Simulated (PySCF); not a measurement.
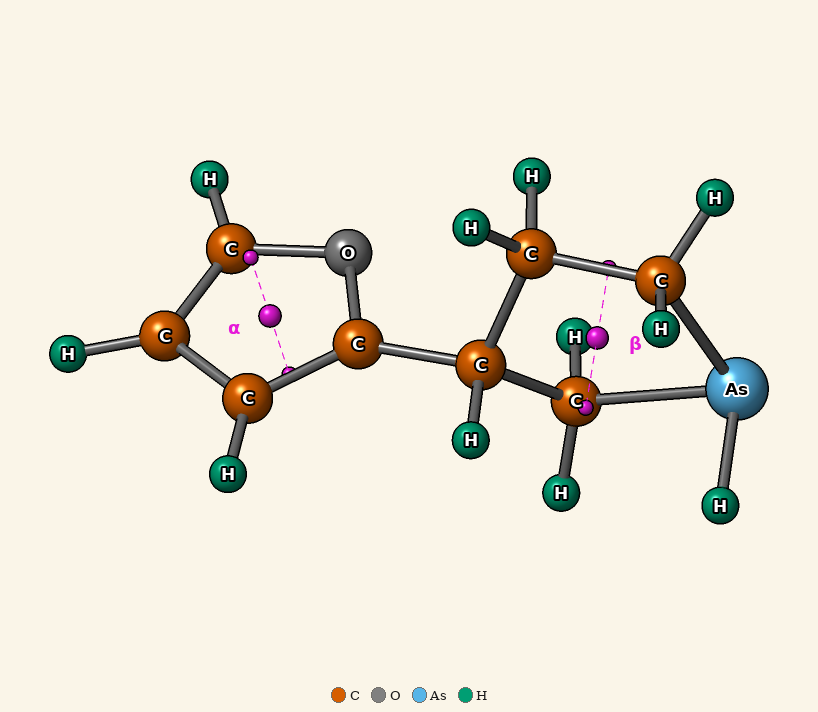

The small points mark where nucleus-independent chemical shifts (NICS) were computed: at the centre of each lettered ring and 1 Å above and below it. Computed geometry: PBE0-D3(BJ)/def2-SVP optimisation. No frequency run is at hand to confirm it as a minimum. Level of theory: GIAO PBE0/pcSseg-1 NMR shielding, non-relativistic, gas phase (PySCF 2.14.0).

Give NICS(0), NICS(1) and the out-of-plane component NICS(1)zz for each ring (means of the two sides).

| ring | members | NICS(0) | NICS(1) | NICS(1)zz |
| --- | --- | --- | --- | --- |
| α | C4O | −11.7 | −10.0 | −24.9 |
| β | C4As | −6.1 | −3.9 | −2.6 |

Values in ppm.

Question. What do the values say about the ring currents?

Answer. Ring α: diatropic, as in an aromatic ring. Ring β: weak, as in a non-aromatic ring. NICS is one index among several.

Time and hardware: the PBE0/pcSseg-1 NMR shielding run behind this (21 atoms in its input) needed 66 s (wall time) on one thread of Arm Neoverse V2, with a peak memory of 1.3 GiB. The host was shared with other jobs.
